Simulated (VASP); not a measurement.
# 1T-ZrSe₂ monolayer: electron bands, by element

1T-ZrSe₂ monolayer; a = 3.790 Å in the plane. An r²SCAN calculation by VASP (a plane-wave cutoff of 350 eV and 9 × 9 × 1 k-points). The size of the dots shows how much of each state lies on each element, as shares of the weight projected on atoms.

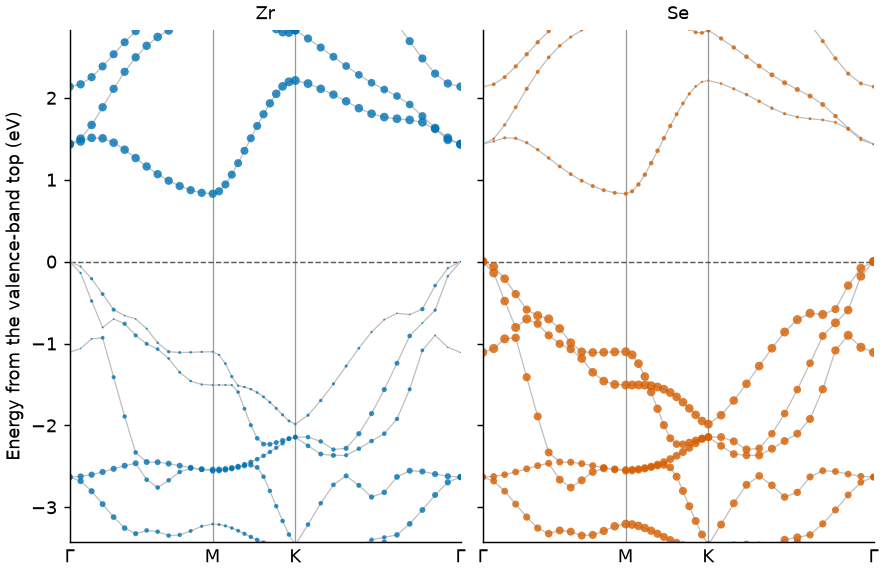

At the valence-band top, at Γ, 98 % of the weight lies on Se and 2 % on Zr. At the conduction-band bottom, at M, 81 % of the weight lies on Zr and 19 % on Se. Along this path the valence-band top lies at Γ and the conduction-band bottom at M. The gap between them is 0.83 eV and indirect; the smallest vertical gap is 1.43 eV, at Γ. The run leaves out spin–orbit coupling, which splits some of these bands by up to a few tenths of an eV.

Measured cost: 84 s on 4 MPI ranks of Intel Xeon Platinum 8259CL at 2.50GHz (Skylake/Cascade Lake), shared host (VASP, SCF and bands, r2SCAN+rVV10, ZrSe2, 3 atoms, k-mesh 9×9×1, cutoff 350 eV).
